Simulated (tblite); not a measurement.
**Run report: C₂H₄N₂Si, frequency calculation**

C₂H₄N₂Si, SMILES N=C[SiH]1C=N1, computed with GFN2-xTB, R-SCC (tblite 0.8.0).

The geometry was optimised with GFN2-xTB.

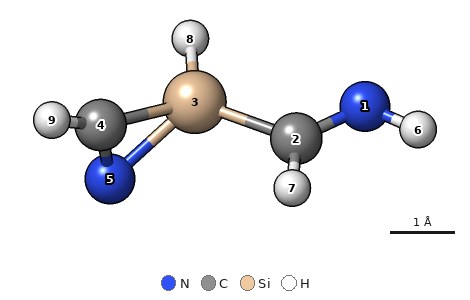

Figure 1. The input geometry (ball-and-stick view, seen at a tilt; atoms are numbered from 1 in the order of the input).

Input file (calc.py)
```python
"""GFN2-xTB harmonic vibrations"""
import json
import numpy as np
from tblite.interface import Calculator
from tblite.interface import symbols_to_numbers
from ase.data import atomic_masses

symbols = list(map(str, np.loadtxt("input.xyz", skiprows=2, usecols=0, dtype=str, ndmin=1)))
numbers = np.array(symbols_to_numbers(symbols))
positions = np.loadtxt("input.xyz", skiprows=2, usecols=(1, 2, 3), ndmin=2) / 0.5291772

calc = Calculator("GFN2-xTB", numbers, positions, charge=0, uhf=0)
calc.set("verbosity", 0)
calc.set("accuracy", 0.01)
res = calc.singlepoint()
h = 0.005  # bohr
n = positions.size
H, D = np.zeros((n, n)), np.zeros((n, 3))
for a in range(n):
    g, d = [], []
    for sign in (1, -1):
        x = positions.ravel().copy()
        x[a] += sign * h
        calc.update(x.reshape(-1, 3))
        y = calc.singlepoint()
        g.append(y.get('gradient').ravel())
        d.append(y.get('dipole'))
    H[a], D[a] = (g[0] - g[1]) / (2 * h), (d[0] - d[1]) / (2 * h)
mass = np.repeat(atomic_masses[numbers], 3)
H = (H + H.T) / 2 / np.sqrt(np.outer(mass, mass))
# project out translations and rotations
com = positions - atomic_masses[numbers] @ positions / atomic_masses[numbers].sum()
T = [np.tile(v, len(numbers)) for v in np.eye(3)] + [np.cross(com, v).ravel() for v in np.eye(3)]
U, sv, _ = np.linalg.svd((np.array(T) * np.sqrt(mass)).T)
Q = U[:, (sv > 1e-3 * sv.max()).sum():]
w, V = np.linalg.eigh(Q.T @ H @ Q)
freq = np.sign(w) * np.sqrt(np.abs(w)) * 5140.487
inten = (((Q @ V).T / np.sqrt(mass)) @ D) ** 2
inten = inten.sum(axis=1) * 974.88
print(f"E = {res.get('energy'):.8f} Eh, max gradient {np.abs(res.get('gradient')).max():.2e} Eh/bohr")
print("mode   frequency/cm^-1   IR/(km/mol)")
for i, (v, s) in enumerate(zip(freq, inten), 1):
    print(f"{i:4d} {v:14.2f} {s:14.3f}")
zpe = freq[freq > 0].sum() / 2 / 219474.63
print(f"imaginary modes: {(freq < -10).sum()}, zero-point energy {zpe:.6f} Eh = {zpe * 627.5095:.4f} kcal/mol")
out = {k: np.asarray(res.get(k)).tolist() for k in ("energy", "gradient", "charges", "dipole", "orbital-energies", "orbital-occupations")}
out.update(symbols=symbols, positions=(positions * 0.529177210903).tolist(), frequencies=freq.tolist(), intensities=inten.tolist(), zpe=zpe)
json.dump(out, open("results.json", "w"))
```

File input.xyz
```
9
start geometry
N     -0.476507     0.924728     2.005655
C     -0.311323     0.835598     0.758542
Si    -0.025135    -0.834265    -0.022868
C      0.764966    -0.777706    -1.686461
N     -0.498306    -0.929251    -1.773042
H     -0.631324     1.866537     2.365620
H     -0.322281     1.703791     0.080200
H     -0.005513    -2.058816     0.736051
H      1.505423    -0.730615    -2.463699
```

Run as:
```bash
python calc.py
```

Output
```
E = -13.74511283 Eh, max gradient 2.72e-05 Eh/bohr
mode   frequency/cm^-1   IR/(km/mol)
   1         104.56         12.892
   2         138.67         15.274
   3         197.06          6.644
   4         328.28         11.385
   5         433.92         24.013
   6         597.42         73.454
   7         628.19         23.455
   8         628.68         82.681
   9         709.61         23.005
  10         742.65         78.455
  11         818.90          8.628
  12        1020.11         25.584
  13        1030.16         95.855
  14        1171.88         44.616
  15        1361.95         44.407
  16        1590.11        271.961
  17        1667.54         89.776
  18        2449.22        221.087
  19        2783.73        120.017
  20        3075.03         49.749
  21        3294.57         30.571
imaginary modes: 0, zero-point energy 0.056435 Eh = 35.4137 kcal/mol
```

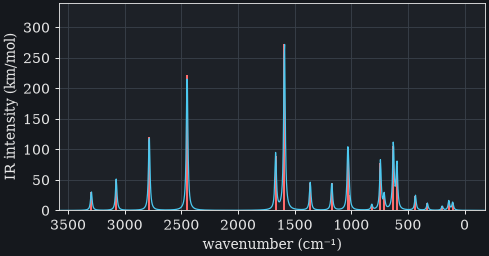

Figure 2. Harmonic infrared spectrum, unscaled: sticks (degenerate modes added up, dark ones marked on the axis) with a Lorentzian envelope of 16 cm⁻¹ full width, scaled to the tallest stick. 21 modes from 105 to 3295 cm⁻¹, none imaginary. The strongest line is at 1590 cm⁻¹ (272 km/mol).

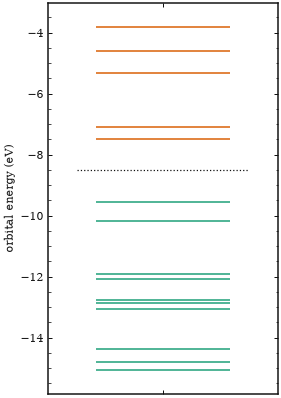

Figure 3. Orbital energies near the frontier; the dotted line parts filled from empty levels, and levels within 0.02 eV of each other stand side by side. Highest filled −9.55 eV, lowest empty −7.48 eV, 2.07 eV apart.

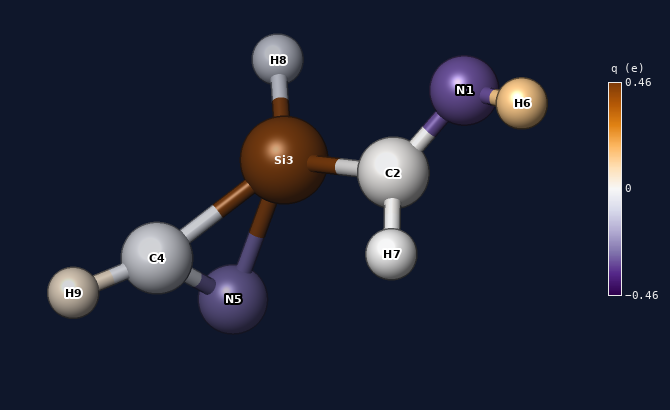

Figure 4. Mulliken charges, as the colour of each atom (ball-and-stick view, seen at a tilt; atoms are numbered from 1 in the order of the input). By element: N −0.32 to −0.29, C −0.02 to +0.01, Si +0.44 and H −0.03 to +0.14 e.

Key numbers

| quantity | value |
| --- | --- |
| outcome | converged |
| total energy | −13.745113 hartree |
| basis functions | 29 |
| largest force | 0.002 eV/Å |
| HOMO | −9.55 eV |
| LUMO | −7.48 eV |
| zero-point energy | 0.056435 hartree |
| dipole moment | 1.98 D |
| wavenumbers, lowest and highest | 105 and 3295 cm⁻¹ |
| hardware | 1 thread of Intel Xeon @ 2.50GHz (Skylake/Cascade Lake), 189 GiB of memory available, shared host |
| wall time | 1 s |
| peak memory | 0.068 GiB |
